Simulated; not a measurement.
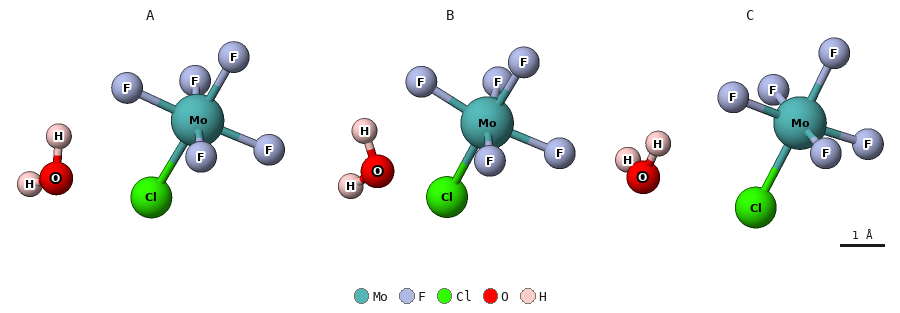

3 geometries from one relaxation of MoH$_{2}$OClF$_{5}$, in shuffled order. A ball-and-stick model, seen from a free direction.

The run was meant to prepare an end point of a later path (reaction) calculation, from a guessed geometry; whether the relaxed structure still is that end point isn't judged here.

These are results of RKS PBE-D4/def2-SVP, not measurements. (no spin polarisation; force threshold 0.03 eV/Å; at most 50 steps)

Question: Put them in the order of the run, from the start to the converged end.

Answer: B, A, C. They are steps 0, 8, 18, at +5.81 kcal/mol, +0.78 kcal/mol relative to the last. Over 17 accepted moves (18 points after the start) the energy falls by 5.81 kcal/mol. The largest force component goes from 1.5 to 0.019 eV/Å. The line search rejected the trial step at point 13 of the run, counted from 0. An H atom moves most after the best rigid fit: 1.01 Å. By element the largest moves are H 1.01 Å, O 0.93 Å, F 0.90 Å, Cl 0.86 Å, Mo 0.32 Å. Near-neighbour distances that change, for instance: Mo–O 3.071 → 3.913 Å, F–Mo 1.814 → 1.871 Å, Cl–Mo 2.292 → 2.272 Å, H–O 0.990 → 0.978 Å. Bond angles that change, for instance: F–Mo–F 100.5° → 89.3°, F–Mo–F 169.6° → 177.5°, F–Mo–F 169.6° → 176.5°. Cost: 38 s on 4 threads of Arm Neoverse V2, on a shared host, peak memory 0.22 GiB.
